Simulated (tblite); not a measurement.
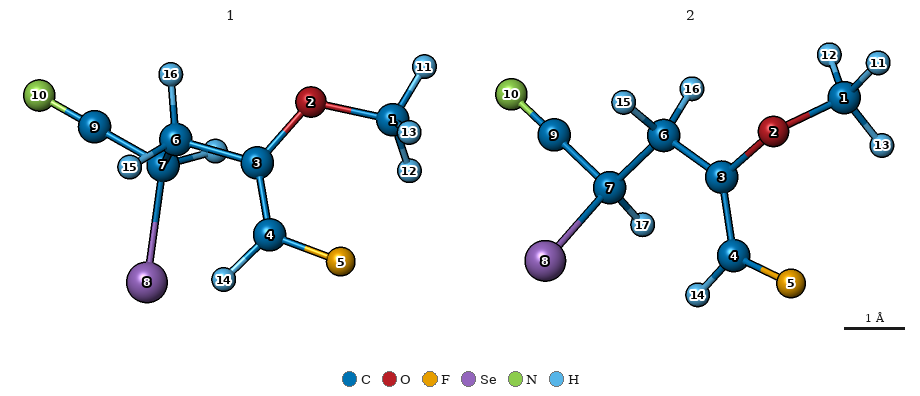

Two geometries of C6H7FNOSe (charge −1), drawn at one scale. One is the start of a relaxation, the other its converged end. Style: ball-and-stick. Shown at a tilt.

These are results of GFN2-xTB geometry optimisation, gas phase in tblite, not measurements. 

Question: Which one is relaxed?

Answer: Structure 1 is the relaxed one. Over 144 geometry steps the energy falls by 15.9 kcal/mol. H12 moves most after the best rigid fit: 2.06 Å. Largest moves by element: H 2.06 Å, Se 1.83 Å, O 1.08 Å, C 0.62 Å, F 0.44 Å, N 0.24 Å. Among the contacts that change: C7–C9 1.488 → 1.428 Å, C3–C6 1.446 → 1.500 Å, O2–C3 1.416 → 1.371 Å, C7–Se8 1.948 → 1.984 Å. Bond angles that change, for instance: O2–C3–C4 114.6° → 128.7°, F5–C4–H14 121.8° → 112.1°, O2–C1–H11 114.3° → 105.9°. Groups turn about C3–C6 by about 85°, O2–C3 by about 80°.
